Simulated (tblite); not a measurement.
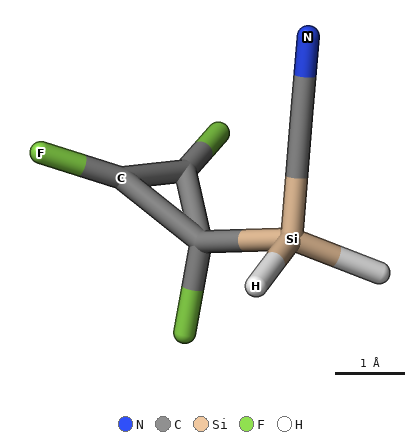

The structure as given in the input (stick view, seen at a tilt). Bond lengths as drawn: C–C 1.30 to 1.50 Å, C–F 1.31 to 1.40 Å, C–N 1.14 Å, C–Si 1.87 to 1.91 Å and H–Si 1.46 Å.

## Frequency calculation, with input and output: C4H2F3NSi

C4H2F3NSi, SMILES N#C[SiH2]C1(F)C(F)=C1F, computed with GFN2-xTB harmonic vibrations, gas phase (tblite 0.8.0).

It belongs to a series of runs on one base structure; here: SiH2 inserted into a C-C bond.

Input file:
```
{"job": {"kind": "ir", "xc": "GFN2-xTB", "basis": "xTB"}, "charge": 0, "multiplicity": 1}
N      2.739395     0.622157     1.092959
C      1.968703    -0.093826     0.641496
Si     0.722594    -1.275300    -0.092227
C     -0.811869    -0.158335    -0.321792
F     -1.865162    -0.892909    -0.875983
C     -1.235948     0.993447     0.544753
F     -1.711461     1.338044     1.718572
C     -0.829014     1.309002    -0.645222
F     -0.588775     2.209243    -1.569704
H      0.421179    -2.322770     0.878032
H      1.195782    -1.726083    -1.396847
```

The first line tells a small driver script what to run in tblite; the rest is the geometry in Å.

Machine: 1 CPU thread, shared host.

Launched with:
```bash
OMP_NUM_THREADS=1 python <driver script> task.json out
```

The program's output:
```
mode    cm-1     km/mol
  1      23.5      5.64
  2      57.1      3.77
  3     108.3      1.88
  4     166.5     13.65
  5     217.4      6.02
  6     225.6      2.82
  7     262.8      5.40
  8     272.4     22.60
  9     329.0      3.51
 10     401.0      3.11
 11     414.1     23.38
 12     476.7     64.24
 13     515.9     16.25
 14     561.8      0.70
 15     590.3     17.99
 16     616.7     21.28
 17     704.2    285.69
 18     735.7    198.91
 19     742.4      5.65
 20     829.8    107.61
 21     962.6     90.75
 22    1211.4      7.82
 23    1271.9    434.16
 24    2038.5     99.01
 25    2313.0     95.92
 26    2316.3    308.42
 27    2357.9     12.95
```

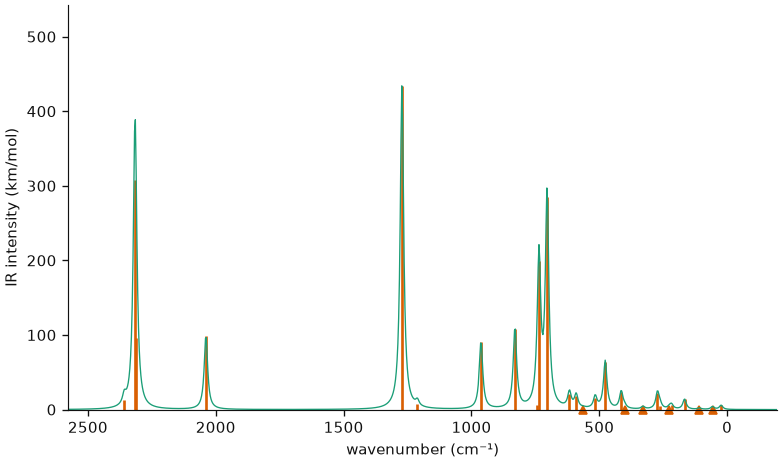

Harmonic infrared spectrum, unscaled: sticks (degenerate modes added up, dark ones marked on the axis) with a Lorentzian envelope of 16 cm⁻¹ full width, scaled to the tallest stick. 27 modes from 24 to 2358 cm⁻¹, none imaginary. The strongest line is at 1272 cm⁻¹ (434 km/mol).

Key numbers:

- outcome: converged
- total energy: −769.0938 eV
- zero-point energy: 29.6250 kcal/mol
- peak memory: 0.18 GiB

Run time: the GFN2-xTB harmonic vibrations run behind this (11 atoms in its input) took 0.42 s (wall time) on one thread of AMD EPYC 7R13. The machine was shared with other jobs.
